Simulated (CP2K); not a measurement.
# BSiH3ClO (SMILES [SiH3]O[B]Cl) at 3 levels

We compute a comparison of 3 runs (AM1, PM3, PM6) of BSiH3ClO. 

Program for the calculation: CP2K 2026.2.

## (1) The molecule

The species is BSiH3ClO (7 atoms), meant as a doublet with charge 0. SMILES: `[SiH3]O[B]Cl`. The B3–Cl4 distance was set to 2.271 Å, away from the relaxed value.

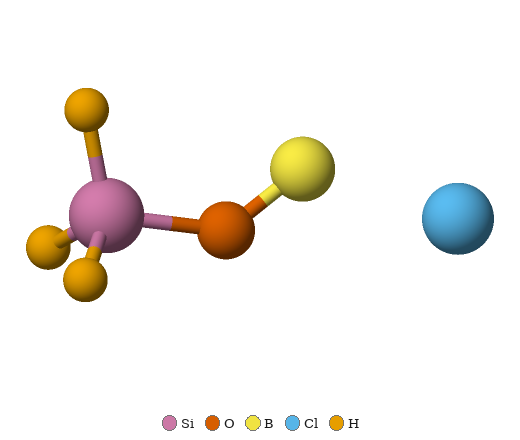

The structure, seen from a chosen angle (silicon pink, oxygen orange, boron yellow, chlorine blue, hydrogen amber).

## (2) A single-point energy at AM1 (run 1)

The input, gas.inp:

```
&FORCE_EVAL
    METHOD Quickstep
    &DFT
        MULTIPLICITY 2
        UNRESTRICTED_KOHN_SHAM T
        # Quickstep
        &QS
            METHOD AM1
            EPS_DEFAULT 1.0E-10
            &SE
                &COULOMB
                    CUTOFF [angstrom] 50
                    RC_RANGE [angstrom] 0
                &END
                &EXCHANGE
                    CUTOFF [angstrom] 50
                    RC_RANGE [angstrom] 0
                &END
            &END
        &END
        # isolated system
        &POISSON
            PERIODIC NONE
            POISSON_SOLVER ANALYTIC
        &END
        # self-consistent field
        &SCF
            SCF_GUESS ATOMIC
            EPS_SCF 1.0E-07
            MAX_SCF 80
            &DIAGONALIZATION
                ALGORITHM STANDARD
            &END
            &MIXING
                METHOD DIRECT_P_MIXING
                ALPHA 0.4
            &END
        &END
        &PRINT
            &MOMENTS
                PERIODIC F
                REFERENCE COM
                MAX_MOMENT 1
            &END
            &MO ON
                ENERGIES T
                OCCUPATION_NUMBERS T
                NDIGITS 6
                &EACH
                    QS_SCF 0
                &END
                ADD_LAST NUMERIC
            &END
            &HIRSHFELD OFF
            &END
        &END
    &END
    &SUBSYS
        # vacuum box
        &CELL
            ABC 11.3 12.9 11.1
            PERIODIC NONE
        &END
        &COORD
            Si     5.015329     7.899712     5.789678
            O      5.633228     6.475912     5.181278
            B      6.844529     6.082212     4.818278
            Cl     7.297972     4.009088     4.009022
            H      4.387028     7.581112     7.090978
            H      6.103928     8.890912     5.956078
            H      4.002028     8.384712     4.826478
        &END
    &END
&END

&GLOBAL
    PROJECT gas
    RUN_TYPE ENERGY
    PRINT_LEVEL MEDIUM
&END
```

Launch:

```sh
$ OMP_NUM_THREADS=1 cp2k.psmp -i gas.inp > gas.out 2>&1
```

Log:

```text
CP2K| version string:                                       CP2K version 2026.2
[...]
 GLOBAL| Method name                                                        CP2K
[...]
 GLOBAL| Run type                                                         ENERGY
[...]
                             - Atoms:                                          7
[...]
                             - Spherical basis functions:                     19
[...]
 Number of electrons:                                                         12
[...]
     1 P_Mix/Diag. 0.40E+00    0.0     0.57106357       -28.5795941452 -2.86E+01
[...]
    36 DIIS/Diag.  0.11E-06    0.0     0.00000009       -32.6404600444 -7.11E-14
  *** SCF run converged in    36 steps ***
  Core-core repulsion energy [eV]:                           1061.38151775802044
  Core Hamiltonian energy [eV]:                             -1434.34391553043406
  Two-electron integral energy [eV]:                        -1030.45937949905169
  Electronic energy [eV]:                                   -1949.57360527996002
  Total energy [eV]:                                         -888.19208752193947
  Atomic reference energy [eV]:                               886.40889926744762
  Heat of formation [kcal/mol]:                               -41.12130129402323
[...]
 SE_DIPOLE| Moment [Debye]          1.08141955      -3.65517020      -1.47561306
 SE_DIPOLE| Derivative [a.u.]       0.00000000       0.00000000       0.00000000
 ENERGY| Total FORCE_EVAL ( QS ) energy [hartree]            -32.640460044369959
[...]
```

Wall time 0.8 s (1 thread of Intel Xeon 6975P-C (Granite Rapids), shared host); peak memory 0.19 GiB.

## (3) The energy at PM3 (run 2)

The input, qs.inp:

```
&GLOBAL
 PROJECT qs
 RUN_TYPE ENERGY
 PRINT_LEVEL MEDIUM
&END GLOBAL

&FORCE_EVAL
 METHOD QUICKSTEP
 &DFT
  MULTIPLICITY 2
  UKS T
  &QS
   METHOD PM3
   EPS_DEFAULT 1.0E-10
   &SE
    &COULOMB
     CUTOFF [angstrom] 50
     RC_RANGE [angstrom] 0
    &END COULOMB
    &EXCHANGE
     CUTOFF [angstrom] 50
     RC_RANGE [angstrom] 0
    &END EXCHANGE
   &END SE
  &END QS
  &POISSON
   PERIODIC NONE
   POISSON_SOLVER ANALYTIC
  &END POISSON
  &SCF
   SCF_GUESS ATOMIC
   EPS_SCF 1.0E-06
   MAX_SCF 80
   ADDED_MOS 4
   &DIAGONALIZATION
    ALGORITHM STANDARD
   &END DIAGONALIZATION
   &MIXING
    METHOD DIRECT_P_MIXING
    ALPHA 0.4
   &END MIXING
  &END SCF
  &PRINT
   &MOMENTS
    PERIODIC F
    REFERENCE COM
    MAX_MOMENT 1
   &END MOMENTS
   &MO ON
    ENERGIES T
    OCCUPATION_NUMBERS T
    NDIGITS 6
    &EACH
     QS_SCF 0
    &END EACH
    ADD_LAST NUMERIC
   &END MO
   &HIRSHFELD OFF
   &END HIRSHFELD
  &END PRINT
 &END DFT
 &SUBSYS
  &CELL
   ABC 13.3 14.9 13.1
   PERIODIC NONE
  &END CELL
  &COORD
   Si     6.015329     8.899712     6.789678
   O      6.633228     7.475912     6.181278
   B      7.844529     7.082212     5.818278
   Cl     8.297972     5.009088     5.009022
   H      5.387028     8.581112     8.090978
   H      7.103928     9.890912     6.956078
   H      5.002028     9.384712     5.826478
  &END COORD
 &END SUBSYS
&END FORCE_EVAL
```

Launch:

```sh
$ OMP_NUM_THREADS=1 cp2k.psmp -i qs.inp > qs.out 2>&1
```

Log:

```text
CP2K| version string:                                       CP2K version 2026.2
[...]
 GLOBAL| Method name                                                        CP2K
[...]
 GLOBAL| Run type                                                         ENERGY
[...]
                             - Atoms:                                          7
[...]
                             - Spherical basis functions:                     19
[...]
 Number of electrons:                                                         12
[...]
     1 P_Mix/Diag. 0.40E+00    0.0     0.46625742       -25.1048520913 -2.51E+01
[...]
    28 DIIS/Diag.  0.20E-06    0.0     0.00000091       -28.9267464871 -2.80E-12
  *** SCF run converged in    28 steps ***
  Core-core repulsion energy [eV]:                            993.54563232403893
  Core Hamiltonian energy [eV]:                             -1232.76211529786565
  Two-electron integral energy [eV]:                        -1095.84063881417319
  Electronic energy [eV]:                                   -1780.68243470495236
  Total energy [eV]:                                         -787.13680238091331
  Atomic reference energy [eV]:                               784.85782476744771
  Heat of formation [kcal/mol]:                               -52.55447642703422
[...]
 SE_DIPOLE| Moment [Debye]          1.92971533      -7.01438039      -2.80695298
 SE_DIPOLE| Derivative [a.u.]       0.00000000       0.00000000       0.00000000
 ENERGY| Total FORCE_EVAL ( QS ) energy [hartree]            -28.926746487068538
[...]
```

Wall time 0.8 s (1 thread of Intel Xeon 6975P-C (Granite Rapids), shared host); peak memory 0.19 GiB.

## (4) The energy at PM6 (run 3)

The input, molecule.xyz:

```xyz
7

Si    -0.677643     1.253824     0.561556
O     -0.059743    -0.169976    -0.046844
B      1.151557    -0.563676    -0.409844
Cl     1.605000    -2.636800    -1.219100
H     -1.305943     0.935224     1.862856
H      0.410957     2.245024     0.727956
H     -1.690943     1.738824    -0.401644
```

The input, calc.inp:

```
&GLOBAL
   PROJECT calc
   RUN_TYPE ENERGY
   PRINT_LEVEL MEDIUM
&END GLOBAL
&FORCE_EVAL
   METHOD Quickstep
   &DFT
      MULTIPLICITY 2
      LSD T
      ! Quickstep
      &QS
         METHOD PM6
         EPS_DEFAULT 1.0E-10
         &SE
            &COULOMB
               CUTOFF [angstrom] 50
               RC_RANGE [angstrom] 0
            &END COULOMB
            &EXCHANGE
               CUTOFF [angstrom] 50
               RC_RANGE [angstrom] 0
            &END EXCHANGE
         &END SE
      &END QS
      ! no periodic images
      &POISSON
         PERIODIC NONE
         POISSON_SOLVER ANALYTIC
      &END POISSON
      ! self-consistent field
      &SCF
         SCF_GUESS ATOMIC
         EPS_SCF 1.0E-07
         MAX_SCF 150
         &DIAGONALIZATION
            ALGORITHM STANDARD
         &END DIAGONALIZATION
         &MIXING
            METHOD DIRECT_P_MIXING
            ALPHA 0.4
         &END MIXING
      &END SCF
      &PRINT
         &MOMENTS
            PERIODIC F
            REFERENCE COM
            MAX_MOMENT 1
         &END MOMENTS
         &MO ON
            ENERGIES T
            OCCUPATION_NUMBERS T
            NDIGITS 6
            &EACH
               QS_SCF 0
            &END EACH
            ADD_LAST NUMERIC
         &END MO
         &HIRSHFELD OFF
         &END HIRSHFELD
      &END PRINT
   &END DFT
   ! structure
   &SUBSYS
      ! box in angstrom
      &CELL
         ABC 11.3 12.9 11.1
         PERIODIC NONE
      &END CELL
      &TOPOLOGY
         COORD_FILE_NAME molecule.xyz
         COORD_FILE_FORMAT XYZ
         &CENTER_COORDINATES
         &END CENTER_COORDINATES
      &END TOPOLOGY
   &END SUBSYS
&END FORCE_EVAL
```

Launch:

```sh
$ OMP_NUM_THREADS=1 cp2k.psmp calc.inp > calc.out
```

Log:

```text
CP2K| version string:                                       CP2K version 2026.2
[...]
 GLOBAL| Method name                                                        CP2K
[...]
 GLOBAL| Run type                                                         ENERGY
[...]
                             - Atoms:                                          7
[...]
                             - Spherical basis functions:                     29
[...]
 Number of electrons:                                                         12
[...]
     1 P_Mix/Diag. 0.40E+00    0.0     0.56898142       -22.3018869625 -2.23E+01
[...]
    24 DIIS/Diag.  0.37E-07    0.0     0.00000008       -26.2873416994 -8.53E-14
  *** SCF run converged in    24 steps ***
  Core-core repulsion energy [eV]:                            969.61346477112920
  Core Hamiltonian energy [eV]:                             -1150.93216477951296
  Two-electron integral energy [eV]:                        -1067.99249108547929
  Electronic energy [eV]:                                   -1684.92841032225260
  Total energy [eV]:                                         -715.31494555112340
  Atomic reference energy [eV]:                               712.94507976744762
  Heat of formation [kcal/mol]:                               -54.65040758957740
[...]
 SE_DIPOLE| Moment [Debye]          1.37768003      -5.49223253      -2.17237925
 SE_DIPOLE| Derivative [a.u.]       0.00000000       0.00000000       0.00000000
 ENERGY| Total FORCE_EVAL ( QS ) energy [hartree]            -26.287341699410696
[...]
```

It took 0.8 s on 1 thread of Intel Xeon 6975P-C (Granite Rapids), shared host; peak memory 0.19 GiB.

## (5) The series

| run | level | SCF convergence threshold | cell | energy (Eh) | dipole moment (D) | HOMO energy (eV) | heat of formation (kcal/mol) | wall time |
| --- | --- | --- | --- | --- | --- | --- | --- | --- |
| 1 | AM1 | 1e-07 | (11.3, 12.9, 11.1) | -32.640460 | 4.09 | -10.46 | -41.1 | 0.8 s |
| 2 | PM3 | 1e-06 | (13.3, 14.9, 13.1) | -28.926746 | 7.80 | -8.65 | -52.6 | 0.8 s |
| 3 | PM6 | 1e-07 | (11.3, 12.9, 11.1) | -26.287342 | 6.06 | -9.47 | -54.7 | 0.8 s |

## (6) Results

```
                                 quantity           value
                      run 3: total energy    -26.28734 Eh
                     run 3: dipole moment          6.06 D
run 3: HOMO energy (highest over α and β)        -9.47 eV
                 run 3: heat of formation  -54.7 kcal/mol
```

**Reading.** The dipole moment (its size) runs from 4.09 D (AM1) to 7.80 D (PM3). Force-field and semi-empirical energies have zeros of their own, so their totals don't compare. All runs together took 2.4 s, the longest 0.8 s.
